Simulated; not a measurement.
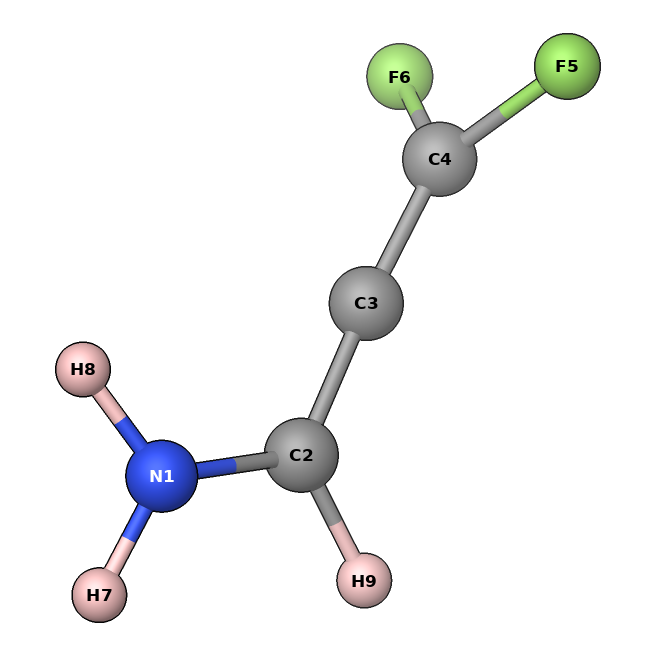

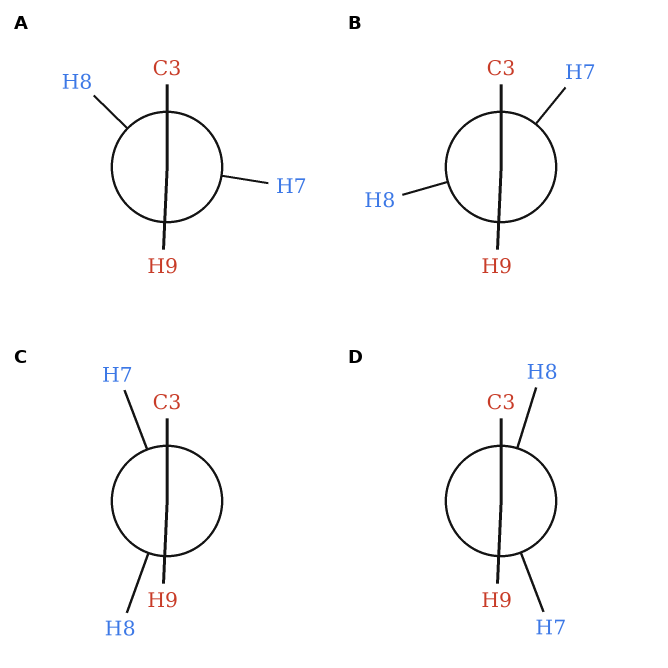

Atoms fade into the background with distance from the viewer. Bonds that would overlap in a projection are set slightly apart. The geometry was computed by an optimisation with PBE0-D4/def2-TZVP. No frequency run is at hand to confirm it as a minimum.

### Which Newman projection shows the view along C2–N1, with C2 in front?

D. The torsion angle C3–C2–N1–H7 is 159°, antiperiplanar (anti).

Run time: the PBE0-D4/def2-TZVP relaxation behind this (9 atoms in its input) took 28 s (wall time) on 4 threads of Arm Neoverse V1. The host was shared with other jobs. The program was a development build.
